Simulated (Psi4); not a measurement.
# Energy and gradient calculation, with input and output: MoO$_{3}$

- system: MoO$_{3}$
- method: revPBE/def2-SVPD, RKS (Psi4 1.11)

A bond length was changed on purpose from its optimised value. The run did not end well.

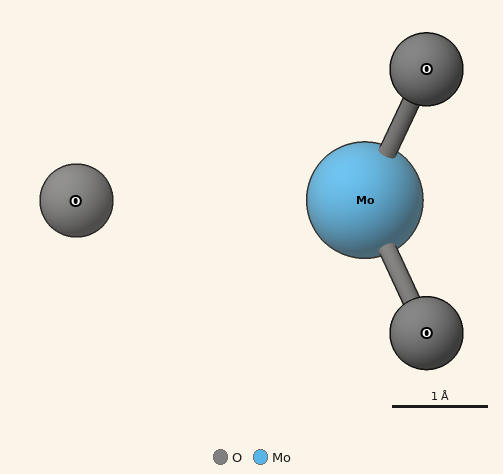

Figure 1. The structure (ball-and-stick view, seen on its broad side). Sticks mark near contacts.

The input (job.in)
```
memory 1600 MB

molecule molecule1 {
  O     -4.31628565     0.12676283     1.94872337
  Mo    -2.74800194    -0.22604904    -0.81556800
  O      2.84781727    -1.14819759     0.16780768
  O     -3.13936422     2.36306472    -2.65068104
  units bohr
  symmetry c1
  no_reorient
  no_com
}

set {
  basis def2-SVPD
  reference rks
  puream true
  e_convergence 1e-09
  d_convergence 1e-06
  scf_type pk
  dft_radial_points 99
  dft_spherical_points 590
  maxiter 100
  soscf true
  soscf_start_convergence 0.001
}

e_tot, wfn = gradient("revpbe", return_wfn=True)
oeprop(wfn, "MAYER_INDICES", "MULLIKEN_CHARGES", "QUADRUPOLE")
```

Command:
```bash
psi4 -n 1 job.in job.out
```

Log
```
Psi4 1.11 release

gradient() will perform analytic gradient computation.

   => Loading Basis Set <=

    Name: DEF2-SVPD
    Role: ORBITAL
    Keyword: BASIS

    !!!  WARNING: ECP capability is in beta. Please check occupations closely.  !!!

         ---------------------------------------------------------
                                   SCF
                              RKS Reference
                        1 Threads,   1525 MiB Core
         ---------------------------------------------------------

  ==> Geometry <==

    Molecular point group: c1
    Full point group: C1

    Geometry (in Bohr), charge = 0, multiplicity = 1:

       Center              X                  Y                   Z               Mass
    ------------   -----------------  -----------------  -----------------  -----------------
         O           -4.316285650000     0.126762830000     1.948723370000    15.994914619570
         MO          -2.748001940000    -0.226049040000    -0.815568000000    97.905404820000
         O            2.847817270000    -1.148197590000     0.167807680000    15.994914619570
         O           -3.139364220000     2.363064720000    -2.650681040000    15.994914619570

  Running in c1 symmetry.

  Rotational constants: A =      0.20374  B =      0.04127  C =      0.03754 [cm^-1]
  Rotational constants: A =   6108.01194  B =   1237.15200  C =   1125.27126 [MHz]
  Nuclear repulsion =  118.791893758417714

  Charge       = 0
  Multiplicity = 1
  Electrons    = 38
  Nalpha       = 19
  Nbeta        = 19

  ==> Algorithm <==

  SCF Algorithm Type is PK.
  DIIS enabled.
  MOM disabled.
  Fractional occupation disabled.
  Guess Type is SAD.
  Energy threshold   = 1.00e-09
  Density threshold  = 1.00e-06
  Integral threshold = 1.00e-12

  ==> Primary Basis <==

  Basis Set: DEF2-SVPD
    Blend: DEF2-SVPD
    Number of shells: 39
    Number of basis functions: 103
    Number of Cartesian functions: 114
    Spherical Harmonics?: true
    Max angular momentum: 3

  Core potential: DEF2-SVPD
    Number of shells: 4
    Number of ECP primitives: 14
    Number of ECP core electrons: 28
    Max angular momentum: 3

  ==> DFT Potential <==

   => LibXC <=

    Version 7.1.2

   => Composite Functional: REVPBE <=

    revPBE GGA Exchange-Correlation Functional

    Deriv               =              1
    GGA                 =           TRUE
    Meta                =          FALSE

    Exchange Hybrid     =          FALSE
    MP2 Hybrid          =          FALSE

   => Exchange Functionals <=

    1.0000   XC_GGA_X_PBE_R

   => Correlation Functionals <=

    1.0000     XC_GGA_C_PBE

   => LibXC Density Thresholds  <==

    XC_GGA_C_PBE:  1.00E-12
    XC_GGA_X_PBE_R:  1.00E-15

   => Molecular Quadrature <=

    Radial Scheme          =       TREUTLER
    Pruning Scheme         =           NONE
    Nuclear Scheme         =       TREUTLER

    Blocking Scheme        =         OCTREE
    BS radius alpha        =              1
    Pruning alpha          =              1
    Radial Points          =             99
    Spherical Points       =            590
    Total Points           =         226596
    Total Blocks           =           1723
    Max Points             =            256
    Max Functions          =            101
    Weights Tolerance      =       1.00E-15

  ==> Integral Setup <==

  Using in-core PK algorithm.
   Calculation information:
      Number of atoms:                   4
      Number of AO shells:              39
      Number of primitives:             65
      Number of atomic orbitals:       114
      Number of basis functions:       103

      Integral cutoff                 1.00e-12
      Number of threads:                 1

  Performing in-core PK
  Using 28692092 doubles for integral storage.
  We computed 278276 shell quartets total.
  Whereas there are 304590 unique shell quartets.

  ==> DiskJK: Disk-Based J/K Matrices <==

    J tasked:                  Yes
    K tasked:                   No
    wK tasked:                  No
    Memory [MiB]:              858
    Schwarz Cutoff:          1E-12

  Cached 50.0% of DFT collocation blocks in 0.270 [GiB].

  Minimum eigenvalue in the overlap matrix is 1.0207571180E-03.
  Reciprocal condition number of the overlap matrix is 1.7984938239E-04.
    Using symmetric orthogonalization.

  ==> Pre-Iterations <==

  SCF Guess: Superposition of Atomic Densities via on-the-fly atomic UHF (no occupation information).

   -------------------------
    Irrep   Nso     Nmo
   -------------------------
     A        103     103
   -------------------------
    Total     103     103
   -------------------------

  ==> Iterations <==

                        Total Energy        Delta E     RMS |[F,P]|

   @RKS iter SAD:  -292.68482927043948   -2.92685e+02   0.00000e+00
   @RKS iter   1:  -290.99595404736874    1.68888e+00   2.03447e-02 ADIIS/DIIS
   @RKS iter   2:  -263.44939712925867    2.75466e+01   4.89189e-02 ADIIS/DIIS
   @RKS iter   3:  -288.15777487139496   -2.47084e+01   2.77280e-02 ADIIS/DIIS
   @RKS iter   4:  -291.06046439493758   -2.90269e+00   2.13163e-02 ADIIS/DIIS
   @RKS iter   5:  -289.55352976834996    1.50693e+00   2.18386e-02 ADIIS/DIIS
   @RKS iter   6:  -293.07612327716583   -3.52259e+00   7.79381e-03 ADIIS/DIIS
   @RKS iter   7:  -286.29917107383710    6.77695e+00   2.84808e-02 ADIIS/DIIS
   @RKS iter   8:  -292.84757049730666   -6.54840e+00   1.13552e-02 ADIIS/DIIS
   @RKS iter   9:  -292.88910020216736   -4.15297e-02   9.93765e-03 ADIIS/DIIS
[... 81 lines of further cycles ...]
   @RKS iter  91:  -293.56061952008002   -1.78782e-01   9.90655e-04 ADIIS/DIIS
   @RKS iter  92:  -293.16529011431180    3.95329e-01   7.39131e-03 SOKS, nmicro=5
   @RKS iter  93:  -287.98859537952842    5.17669e+00   1.98241e-02 ADIIS/DIIS
   @RKS iter  94:  -293.19552485553038   -5.20693e+00   7.14463e-03 ADIIS/DIIS
   @RKS iter  95:  -293.18692908418916    8.59577e-03   7.25190e-03 ADIIS/DIIS
   @RKS iter  96:  -292.96167560401670    2.25253e-01   8.62151e-03 ADIIS/DIIS
   @RKS iter  97:  -293.23754380810180   -2.75868e-01   6.89351e-03 ADIIS/DIIS
   @RKS iter  98:  -293.31228197505374   -7.47382e-02   6.20828e-03 ADIIS/DIIS
   @RKS iter  99:  -293.18005760733899    1.32224e-01   7.24493e-03 ADIIS/DIIS
   @RKS iter 100:  -293.53787085532230   -3.57813e-01   1.90009e-03 ADIIS/DIIS

PsiException: Could not converge SCF iterations in 100 iterations.

  Failed to converge.

psi4.driver.p4util.exceptions.SCFConvergenceError: Could not converge SCF iterations in 100 iterations.

Printing out the relevant lines from the Psithon --> Python processed input file:
    core.set_global_option("DFT_RADIAL_POINTS", 99)
    core.set_global_option("DFT_SPHERICAL_POINTS", 590)
    core.set_global_option("MAXITER", 100)
    core.set_global_option("SOSCF", "true")
    core.set_global_option("SOSCF_START_CONVERGENCE", 0.001)
--> e_tot, wfn = gradient("revpbe", return_wfn=True)
    oeprop(wfn, "MAYER_INDICES", "MULLIKEN_CHARGES", "QUADRUPOLE")

!-------------------------------------------------------!
!                                                       !
!  Could not converge SCF iterations in 100 iterations. !
!                                                       !
!-------------------------------------------------------!

    Psi4 run time: 0:01:44.03
```

What the run reported

| quantity | value |
| --- | --- |
| outcome | not converged |
| hardware | 1 thread of AMD EPYC (Zen 3), 192 GiB of memory available, shared host |
| wall time | 1.8 min |
| peak memory | 0.7 GiB |

What went wrong

The run did not converge: “Could not converge SCF iterations in 100 iterations.” Its last values are not results.
